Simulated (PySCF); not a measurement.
Geometry relaxation of C10H8N2O5W (part 1 of 2)

The run: geometry relaxation of C10H8N2O5W (W(IMe)(CO)5). Method and program: PBE0-D3(BJ)/def2-SVP geometry optimisation, gas phase (PySCF 2.14.0).

It belongs to a series of runs on one base structure; here: one ligand: CO to IMe.

Figures and captions count atoms from 1; PySCF's output counts them from 0.

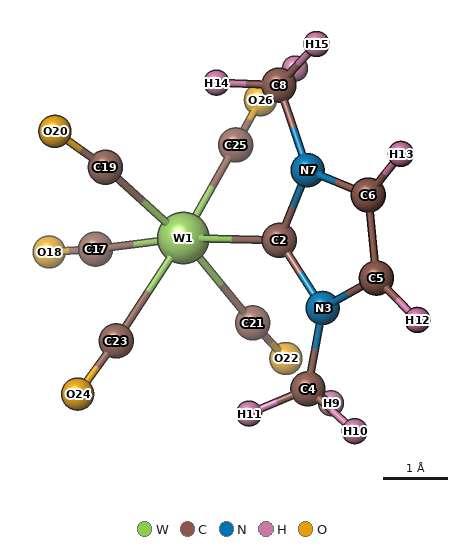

Fig. 1: The structure as given in the input (ball-and-stick view, seen at a tilt; atoms are numbered from 1 in the order of the input). Sticks mark near contacts.

Input file
```
{"job": {"xc": "PBE0", "basis": "def2-SVP", "d3": "d3bj", "grid": 1, "maxiter": 40, "shake": 0.03, "kind": "geom"}, "charge": 0, "multiplicity": 1}
W      0.029990    -0.111840    -1.562270
C      0.003610     0.008850     0.629100
N     -0.828370     0.738930     1.435690
C     -1.701610     1.662910     1.040320
C     -0.464740     0.484260     2.739890
C      0.543770    -0.379150     2.764490
N      0.861250    -0.680380     1.462570
C      1.906260    -1.575430     1.036260
H     -2.589420     1.144280     0.561790
H     -2.246630     2.115320     1.962320
H     -1.418070     2.424140     0.430080
H     -0.948130     0.980610     3.605560
H      1.001170    -0.812210     3.556990
H      2.536150    -1.082130     0.431000
H      2.357120    -2.007630     1.934130
H      1.428500    -2.386220     0.520640
C     -0.082560    -0.062760    -3.566640
O     -0.154980    -0.115510    -4.685660
C      1.945900     0.103670    -1.725330
O      2.989540     0.271160    -1.960710
C     -2.069070    -0.201370    -1.644960
O     -3.120440    -0.399760    -1.819540
C     -0.074880     1.988730    -1.795290
O     -0.116500     3.083330    -1.989550
C      0.077660    -2.065860    -1.604010
O     -0.006940    -3.120000    -1.786910
```

The first line tells a small driver script what to run in PySCF; the rest is the geometry in Å.

Run as:
```bash
OMP_NUM_THREADS=2 python <driver script> task.json out
```

What the program printed
```
step   0  E = -937.02678245  max force = 0.232624
step   1  E = -937.11300769  max force = 0.058803
step   2  E = -937.11968065  max force = 0.025366
step   3  E = -937.12229725  max force = 0.019576
step   4  E = -937.12068479  max force = 0.028144
step   5  E = -937.12553764  max force = 0.006484
step   6  E = -937.12564419  max force = 0.004782
step   7  E = -937.12595216  max force = 0.002776
step   8  E = -937.12603580  max force = 0.002484
step   9  E = -937.12603972  max force = 0.001856
step  10  E = -937.12608515  max force = 0.000789
step  11  E = -937.12609731  max force = 0.000519
step  12  E = -937.12609136  max force = 0.000297
step  13  E = -937.12608472  max force = 0.000120
step  14  E = -937.12608856  max force = 0.000136
optimisation converged
```

Trajectory as extended XYZ (Å, eV, eV/Å), 15 frames, from step=0 to step=14
```
26
Properties=species:S:1:pos:R:3:forces:R:3 step=0 energy=-25497.79749
W     0.0300   -0.1118   -1.5623   -3.1461   4.2011   0.4087
C     0.0036    0.0089    0.6291    0.7478  -0.6994  -0.4129
N    -0.8284    0.7389    1.4357    5.0272  -3.5037   1.5553
C    -1.7016    1.6629    1.0403   -7.3368   0.2224   2.0618
C    -0.4647    0.4843    2.7399   -1.6186   1.5801   1.5828
C     0.5438   -0.3791    2.7645   -0.3953   0.3119  -2.3153
N     0.8612   -0.6804    1.4626   -1.5357   1.2535  -0.0831
C     1.9063   -1.5754    1.0363   -3.0362  -1.6145   2.9334
H    -2.5894    1.1443    0.5618    0.6935   0.5800  -0.0799
H    -2.2466    2.1153    1.9623    1.1474  -0.4331  -1.2577
H    -1.4181    2.4241    0.4301    1.5374   2.4620  -2.0825
H    -0.9481    0.9806    3.6056    0.1744  -0.3118  -0.6553
H     1.0012   -0.8122    3.5570    1.6424  -1.3696   2.6752
H     2.5362   -1.0821    0.4310    2.9142   1.8083  -2.3954
H     2.3571   -2.0076    1.9341    0.4022   0.1726   0.0093
H     1.4285   -2.3862    0.5206   -0.1141  -0.7331  -0.6740
C    -0.0826   -0.0628   -3.5666    0.5283  -0.8937   3.1684
O    -0.1550   -0.1155   -4.6857   -0.3207   0.2068  -3.8242
C     1.9459    0.1037   -1.7253   -7.3007  -1.7403   1.4824
O     2.9895    0.2712   -1.9607   10.1656   1.6637  -1.9430
C    -2.0691   -0.2014   -1.6450    8.6531   0.7523   1.2884
O    -3.1204   -0.3998   -1.8195   -8.7690  -1.2215  -1.3243
C    -0.0749    1.9887   -1.7953    0.1380  -4.7046   1.0805
O    -0.1165    3.0833   -1.9895   -0.1597   4.3766  -0.8280
C     0.0777   -2.0659   -1.6040    0.6230   9.5959   1.3266
O    -0.0069   -3.1200   -1.7869   -0.6617 -11.9620  -1.6975
26
Properties=species:S:1:pos:R:3:forces:R:3 step=1 energy=-25500.14380
W    -0.0041   -0.1026   -1.5968   -1.0038   1.4994  -0.2842
C    -0.0054    0.0125    0.6384    0.3022  -0.4023   1.0093
N    -0.8055    0.7172    1.4971    1.0673  -0.2166  -0.1847
C    -1.7221    1.6687    1.0196   -3.0238   0.4920   0.7647
C    -0.4718    0.5073    2.8274   -0.3464   0.3719  -0.2433
C     0.5558   -0.3661    2.8230   -0.1005  -0.0539  -0.5461
N     0.8248   -0.6452    1.4979    0.2780  -0.3081  -0.0882
C     1.8751   -1.5487    1.0755   -0.8875  -0.4045   0.6739
H    -2.5884    1.1865    0.5106    0.5402   0.0265  -0.1082
H    -2.2411    2.1660    1.8741    0.5985  -0.0594  -0.2543
H    -1.3298    2.4295    0.3587    0.4921   0.2398  -0.1552
H    -0.9613    1.0081    3.6646   -0.0496  -0.0678  -0.2452
H     1.0717   -0.8321    3.6432    0.3193  -0.1505   0.2672
H     2.5676   -1.0374    0.4271    0.5749   0.2102  -0.2893
H     2.3473   -1.9588    1.9757    0.2905   0.1482  -0.0445
H     1.4261   -2.3941    0.5474    0.0214  -0.1023  -0.2628
C    -0.1039   -0.0964   -3.6281    0.1544  -0.2906   0.7182
O    -0.1794   -0.1229   -4.7716   -0.0494   0.1249  -0.5659
C     2.0183    0.0689   -1.7935   -1.7312  -0.2522   0.2109
O     3.1224    0.2189   -2.0112    1.8342   0.1867  -0.2388
C    -2.1089   -0.2137   -1.6641    2.6951  -0.2304   0.2241
O    -3.2146   -0.3786   -1.8224   -2.0973  -0.0394  -0.2025
C    -0.1398    1.9912   -1.6701    0.2617  -1.6361  -0.1026
O    -0.1985    3.1220   -1.7904   -0.0820   1.0473  -0.0765
C     0.0789   -2.1408   -1.7326   -0.1513   2.2335   0.2963
O     0.0451   -3.2535   -1.9296    0.0931  -2.3664  -0.2722
26
Properties=species:S:1:pos:R:3:forces:R:3 step=2 energy=-25500.32538
W     0.0010   -0.0545   -1.6167   -0.5369   0.6377  -0.4347
C    -0.0013    0.0082    0.6331   -0.1923   0.2624  -0.2149
N    -0.8324    0.7133    1.4723    1.3044  -0.5284   0.5241
C    -1.8127    1.7050    1.1516   -1.2161  -0.0495  -0.2494
C    -0.4880    0.4590    2.7846   -0.0573   0.0900   0.3303
C     0.5479   -0.4142    2.7872   -0.1730  -0.0281   0.0614
N     0.8336   -0.6778    1.4681   -0.2934   0.1806  -0.1787
C     1.8874   -1.5778    1.0403   -0.4604  -0.1721   0.1049
H    -2.6873    1.2653    0.6414    0.2813  -0.0771  -0.2639
H    -2.2526    2.1072    2.0772    0.3890   0.0422   0.0404
H    -1.4343    2.5334    0.5444    0.2567  -0.0297  -0.0766
H    -0.9912    0.9374    3.6193   -0.0683  -0.0191   0.0149
H     1.0626   -0.8964    3.6152    0.0476   0.0859  -0.0542
H     2.6050   -1.0529    0.4011    0.1213  -0.0306   0.0686
H     2.3662   -1.9988    1.9331    0.1623   0.1622  -0.0198
H     1.4528   -2.4194    0.4830    0.0751   0.0715  -0.0672
C    -0.0691   -0.1066   -3.6433    0.0656  -0.3812  -0.1253
O    -0.1302   -0.1455   -4.7936    0.0145   0.0924   0.1792
C     2.0334    0.1127   -1.7791    0.1458   0.0429  -0.0632
O     3.1610    0.2548   -1.9628   -0.1087  -0.0787   0.0823
C    -2.0777   -0.1817   -1.7067    0.5373  -0.2156   0.0780
O    -3.2034   -0.3211   -1.8675   -0.1938   0.1355   0.0443
C    -0.1026    1.9948   -1.9210   -0.0120  -0.1367   0.4073
O    -0.1479    3.1158   -2.1652   -0.0196  -0.0389  -0.0389
C     0.0767   -2.1038   -1.5734   -0.1743   0.0499  -0.2441
O     0.0616   -3.2502   -1.6528    0.1054  -0.0675   0.0953
26
Properties=species:S:1:pos:R:3:forces:R:3 step=3 energy=-25500.39658
W    -0.0333   -0.0385   -1.6153    0.0206  -0.1923   0.0272
C     0.0431   -0.0182    0.6413   -0.2459   0.0493  -0.5318
N    -0.8011    0.6940    1.4450    0.3757   0.0585  -0.1015
C    -1.7951    1.6357    0.9878   -0.0840  -0.0307  -0.1445
C    -0.5101    0.5070    2.7769    0.4380  -0.3843  -0.3732
C     0.5329   -0.3623    2.7909    0.3292  -0.4300   0.8999
N     0.8648   -0.6888    1.4950   -0.6762   0.5963   0.2563
C     1.9305   -1.6023    1.1370   -0.1290   0.0353  -0.1211
H    -2.5908    1.1328    0.4247    0.0475  -0.0058  -0.0380
H    -2.2557    2.1090    1.8572   -0.0048   0.1216   0.1743
H    -1.3343    2.4061    0.3529   -0.1080  -0.0536   0.1092
H    -1.0465    1.0021    3.5788   -0.0242  -0.0193   0.0533
H     1.0500   -0.8094    3.6394   -0.0052   0.0871  -0.0482
H     2.6801   -1.0986    0.5088   -0.0550  -0.0240   0.0622
H     2.4040   -1.9672    2.0572    0.0276   0.0721  -0.0120
H     1.5349   -2.4693    0.5881   -0.0321   0.0831  -0.0227
C    -0.1649   -0.0640   -3.6306   -0.0758   0.1077  -0.4489
O    -0.2611   -0.0658   -4.7801    0.0572  -0.0429   0.3094
C     1.9912    0.0931   -1.8500    1.0066   0.1381  -0.0869
O     3.1229    0.2010   -2.0581   -0.7004  -0.1275   0.1597
C    -2.0726   -0.1590   -1.6015   -0.5253  -0.1723  -0.1489
O    -3.2172   -0.2546   -1.6890    0.2630   0.0753   0.0746
C    -0.1234    1.9985   -1.7080    0.0606   0.4623  -0.1916
O    -0.1677    3.1414   -1.8405   -0.0124  -0.1817   0.0727
C     0.0350   -2.0841   -1.7041    0.0090  -0.9807  -0.0691
O     0.0429   -3.2323   -1.8340    0.0432   0.7585   0.1395
26
Properties=species:S:1:pos:R:3:forces:R:3 step=4 energy=-25500.35270
W    -0.0528   -0.0510   -1.6483    0.1903  -0.4163   0.3805
C    -0.0193    0.0502    0.6199    0.1045  -0.3357   0.9512
N    -0.7916    0.7250    1.5061   -0.5072   0.5194  -0.1327
C    -1.8329    1.6416    1.0960    0.3453   0.0893   0.2188
C    -0.4328    0.4936    2.8177   -0.4016   0.3423   0.2949
C     0.6088   -0.3730    2.8115   -0.6891   0.3849  -0.8675
N     0.8061   -0.6152    1.4680    1.4472  -1.1499  -0.4219
C     1.8404   -1.5162    1.0193    0.2755  -0.0706  -0.0359
H    -2.6141    1.1202    0.5339   -0.1135  -0.0199   0.0175
H    -2.2392    2.1076    1.9983   -0.2264   0.0747  -0.0117
H    -1.3858    2.4177    0.4619   -0.1595   0.0647  -0.0206
H    -0.9526    0.9641    3.6469   -0.0398   0.0454   0.0015
H     1.1854   -0.8342    3.6086    0.0022   0.0175  -0.0908
H     2.5561   -0.9909    0.3731   -0.0153  -0.0823   0.0874
H     2.3818   -1.8950    1.8947   -0.0092  -0.0712  -0.0128
H     1.4169   -2.3595    0.4577    0.0089  -0.0028   0.0585
C    -0.0871   -0.1720   -3.6650    0.0913   0.2833  -0.1860
O    -0.1232   -0.2230   -4.8144    0.0064  -0.0819   0.0771
C     1.9932    0.0478   -1.6910    0.5088   0.2197  -0.3105
O     3.1396    0.1214   -1.7797   -0.3258  -0.0622   0.0542
C    -2.0789   -0.1694   -1.7628   -0.6420   0.0569  -0.0170
O    -3.2189   -0.2362   -1.9073    0.1785  -0.0075   0.0799
C    -0.1358    1.9833   -1.7561   -0.0110   0.4484  -0.3067
O    -0.1812    3.1244   -1.8944   -0.0062  -0.1154   0.1273
C     0.0226   -2.1028   -1.6744   -0.0222  -0.5839   0.0153
O     0.0538   -3.2524   -1.7503    0.0099   0.4530   0.0499
26
Properties=species:S:1:pos:R:3:forces:R:3 step=5 energy=-25500.48475
W    -0.0359   -0.0362   -1.6428    0.0787  -0.2473   0.0940
C     0.0052    0.0268    0.6276   -0.0354  -0.1123   0.2880
N    -0.8007    0.7170    1.4827   -0.0093   0.1485  -0.1109
C    -1.8384    1.6372    1.0722    0.1922   0.0238   0.0623
C    -0.4725    0.4901    2.8013   -0.0771   0.0552   0.0507
C     0.5684   -0.3780    2.8006   -0.2066   0.0212  -0.2145
N     0.8292   -0.6510    1.4746    0.3334  -0.1994  -0.0834
C     1.8771   -1.5574    1.0623    0.0757   0.0263  -0.0325
H    -2.6179    1.1189    0.5013   -0.0582   0.0164   0.0499
H    -2.2645    2.0966    1.9725   -0.1045  -0.0143  -0.0537
H    -1.4012    2.4251    0.4468   -0.0783   0.0508  -0.0396
H    -1.0058    0.9600    3.6231    0.0068   0.0029  -0.0086
H     1.1215   -0.8328    3.6170    0.0185   0.0085  -0.0114
H     2.6115   -1.0403    0.4329    0.0064   0.0076  -0.0185
H     2.3905   -1.9322    1.9561   -0.0228  -0.0376   0.0016
H     1.4662   -2.4044    0.4979   -0.0082  -0.0034   0.0319
C    -0.1006   -0.1260   -3.6641   -0.0232   0.1273  -0.0041
O    -0.1531   -0.1677   -4.8128    0.0219  -0.0454  -0.0068
C     2.0107    0.0689   -1.7927    0.1985   0.1135  -0.0317
O     3.1490    0.1438   -1.9406   -0.1485  -0.0535   0.0355
C    -2.0793   -0.1518   -1.6782   -0.1734   0.0186  -0.0519
O    -3.2226   -0.2223   -1.7755    0.0203  -0.0010   0.0474
C    -0.1182    2.0077   -1.7841   -0.0015   0.1403  -0.0886
O    -0.1631    3.1465   -1.9330   -0.0113  -0.0351   0.0617
C     0.0372   -2.0925   -1.6537   -0.0103  -0.1776  -0.0040
O     0.0658   -3.2402   -1.7216    0.0163   0.1659   0.0371
26
Properties=species:S:1:pos:R:3:forces:R:3 step=6 energy=-25500.48765
W    -0.0530   -0.0484   -1.6331    0.0063  -0.0293   0.0267
C     0.0138    0.0152    0.6244   -0.0975   0.0564  -0.1913
N    -0.7876    0.7288    1.4652    0.1396   0.0205   0.0042
C    -1.8236    1.6542    1.0601    0.0185  -0.0548  -0.0646
C    -0.4627    0.5012    2.7839    0.0515  -0.0859  -0.0112
C     0.5670   -0.3811    2.7773    0.1070  -0.0501   0.1679
N     0.8515   -0.6610    1.4587   -0.2459   0.1437   0.0761
C     1.9054   -1.5602    1.0435   -0.0211   0.0011   0.0119
H    -2.6160    1.1346    0.5077   -0.0242  -0.0154  -0.0071
H    -2.2570    2.1158    1.9552    0.0013  -0.0189   0.0251
H    -1.4110    2.4449    0.4205    0.0072  -0.0144   0.0174
H    -0.9870    0.9780    3.6069    0.0079  -0.0095   0.0103
H     1.1167   -0.8328    3.5977    0.0132   0.0139   0.0202
H     2.6347   -1.0390    0.4107   -0.0118  -0.0167   0.0504
H     2.4183   -1.9386    1.9361   -0.0125  -0.0012   0.0089
H     1.4938   -2.4083    0.4818    0.0015  -0.0088   0.0069
C    -0.1139   -0.1217   -3.6554    0.0649   0.0423  -0.0193
O    -0.1587   -0.1638   -4.8044    0.0059  -0.0106  -0.0264
C     1.9999    0.0622   -1.7184   -0.0886   0.0809  -0.1902
O     3.1416    0.1315   -1.8280    0.0230  -0.0137   0.0366
C    -2.1072   -0.1630   -1.7038    0.0438  -0.0258   0.0423
O    -3.2487   -0.2348   -1.8125    0.0051   0.0171   0.0271
C    -0.1527    2.0037   -1.7608    0.0357  -0.0639  -0.0672
O    -0.2091    3.1437   -1.8910   -0.0112   0.0136   0.0328
C     0.0330   -2.1045   -1.6444   -0.0424   0.0467  -0.0145
O     0.0713   -3.2508   -1.7080    0.0228  -0.0171   0.0268
26
Properties=species:S:1:pos:R:3:forces:R:3 step=7 energy=-25500.49603
W    -0.0461   -0.0447   -1.6350   -0.0047  -0.0220  -0.0225
C     0.0131    0.0146    0.6239   -0.0216   0.0367  -0.1050
N    -0.7901    0.7254    1.4641    0.1083   0.0444   0.0319
C    -1.8246    1.6505    1.0556   -0.0018  -0.0468  -0.0434
C    -0.4696    0.4954    2.7841   -0.0040  -0.0378   0.0139
C     0.5598   -0.3864    2.7832    0.0518  -0.0099   0.0677
N     0.8458   -0.6617    1.4638   -0.1428   0.0542   0.0335
C     1.9011   -1.5611    1.0536   -0.0214  -0.0084  -0.0035
H    -2.6148    1.1310    0.4994   -0.0168  -0.0058   0.0063
H    -2.2620    2.1105    1.9497   -0.0004  -0.0155   0.0213
H    -1.4100    2.4421    0.4188    0.0109  -0.0114   0.0142
H    -0.9977    0.9712    3.6054    0.0020  -0.0045   0.0082
H     1.1067   -0.8397    3.6050    0.0106   0.0149   0.0090
H     2.6340   -1.0402    0.4253   -0.0019  -0.0005   0.0202
H     2.4089   -1.9400    1.9490   -0.0085  -0.0031   0.0041
H     1.4920   -2.4089    0.4897    0.0052  -0.0086   0.0052
C    -0.1093   -0.1158   -3.6577    0.0096   0.0223  -0.0165
O    -0.1549   -0.1572   -4.8067    0.0133  -0.0062  -0.0134
C     2.0043    0.0682   -1.7589   -0.0624   0.0552  -0.0771
O     3.1438    0.1376   -1.8881    0.0175  -0.0139   0.0215
C    -2.1008   -0.1598   -1.6762    0.0559  -0.0293  -0.0004
O    -3.2438   -0.2312   -1.7670   -0.0081   0.0139   0.0248
C    -0.1444    2.0068   -1.7679    0.0289  -0.0515  -0.0351
O    -0.2005    3.1467   -1.8991   -0.0105   0.0109   0.0243
C     0.0393   -2.1006   -1.6421   -0.0272   0.0482  -0.0123
O     0.0783   -3.2470   -1.7019    0.0181  -0.0257   0.0232
```

Run time: the PBE0-D3(BJ)/def2-SVP geometry optimisation behind this (26 atoms in its input) took 9.2 min (wall time) on 2 threads of Intel Xeon 6975P-C, with a peak memory of 3.1 GiB. The host was shared, so the time is rough.
